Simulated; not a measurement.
CH4O···H3Si (doublet)

```csv
atom,x (Å),y (Å),z (Å)
H,-0.4045,1.7936,0.3394
C,0.2147,1.5461,-0.5304
O,-0.1165,0.2862,-1.0780
Si,-0.2706,-1.7051,0.9643
H,0.1274,2.3476,-1.2719
H,1.2536,1.4884,-0.2062
H,-1.0296,0.3091,-1.3746
H,-0.6435,-2.5906,2.1078
H,-0.0926,-2.5244,-0.2609
H,0.9616,-0.9508,1.3105
```

The reactant side of a reaction path; geometry: PBE0-D4/def2-TZVP.

Method: UKS PBE0-D4/def2-TZVPP.

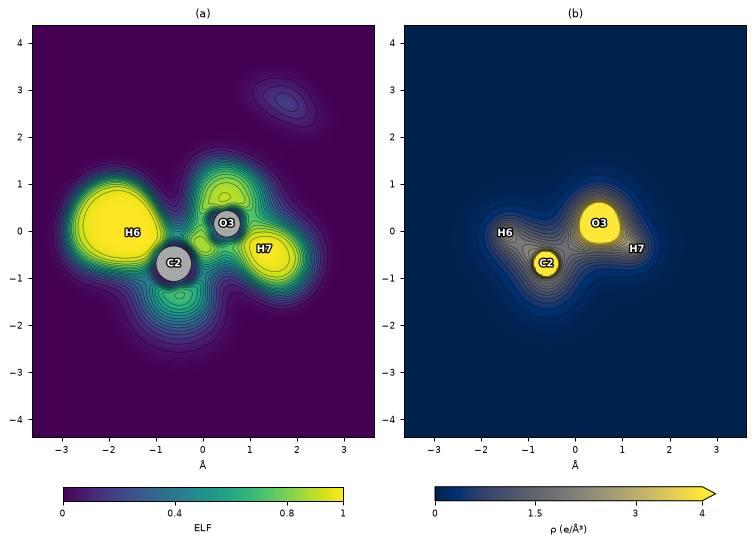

Figure 1. (a) electron localisation function; (b) electron density on the plane of atoms C2, O3 and H7. Grey discs cover the atomic cores in the ELF map.

### What does the map show?

- The plane passes through C, O and H nuclei.
- C–O (1.41 Å): the density is about 2 e/Å³ at the midpoint, with its minimum of 1.8 e/Å³ about 0.5 Å from C; the ELF peaks at about 0.85 between the atoms: a shared but strongly polarised pair.
- O–H (0.96 Å): the density is about 3.9 e/Å³ at the midpoint; the ELF climbs to about 1 towards the hydrogen, as it does in any bond to H; an ordinary covalent bond to hydrogen.
- C–H (1.09 Å): the density is about 2.1 e/Å³ at the midpoint; the ELF climbs to about 1 towards the hydrogen: a covalent bond by its length.
- The ELF also peaks beside O3, away from the bonds: non-bonding electrons, paired or unpaired.

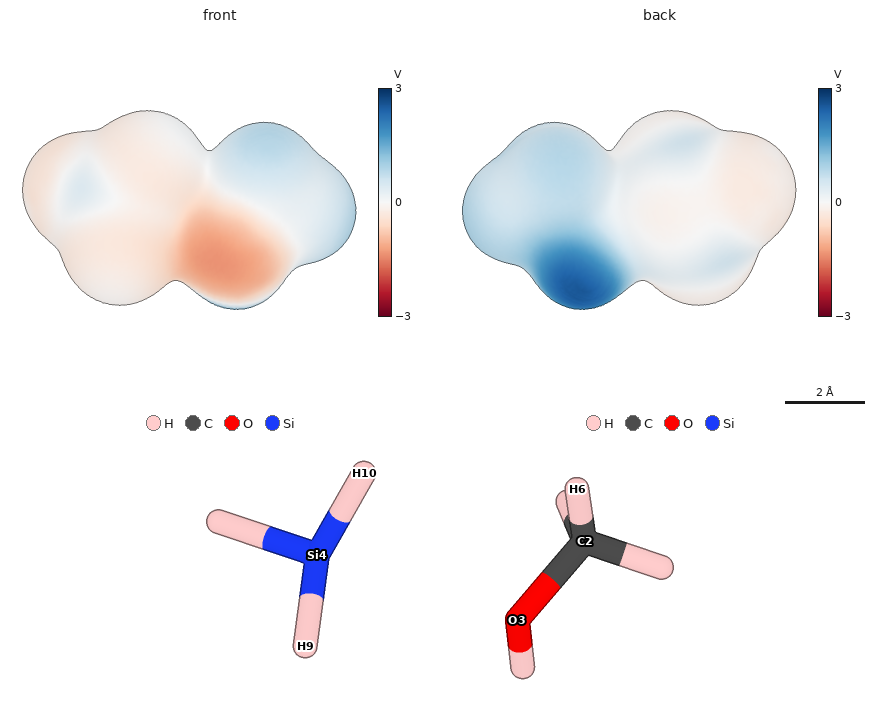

Figure 2. The molecular electrostatic potential painted on the density surface at 0.002 e/bohr³, seen from the front and from behind; the colour scale runs from red (negative) to blue (positive). The bare structure is drawn below in the same view.

### Describe the electrostatic potential map.

The most negative region (about −1.3 V, or −30 kcal/mol for a unit charge) lies over O3, the most positive (about +2.5 V, or +58 kcal/mol for a unit charge) over H7. O3 is a likely acceptor of a hydrogen bond.

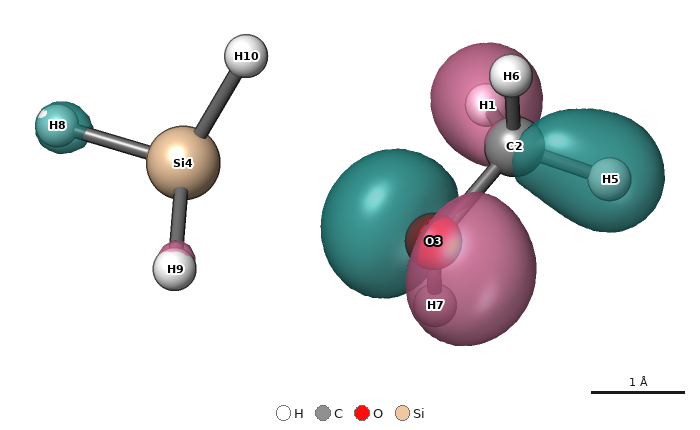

Figure 3. One frontier orbital at ±0.15 Å⁻³ᐟ² (teal and pink are the two phases), seen across its widest extent.

### Which orbital is it: HOMO (β) or LUMO (β)?

The HOMO (β), at −8.29 eV. Its weight (Hirshfeld) is mainly on O3 (about 60 %), C2 (about 15 %), H5 (about 5 %) and H1 (about 5 %).

The PBE0-D4/def2-TZVPP run behind this (10 atoms in its input) took 2.5 s of wall time on 4 threads of Arm Neoverse V2. Command: `dft run in.yaml --threads 4 --pin off --events-out ev --progress --plain --max-ram 9574MiB`. The host was shared, so the time is rough. The program was a development build.
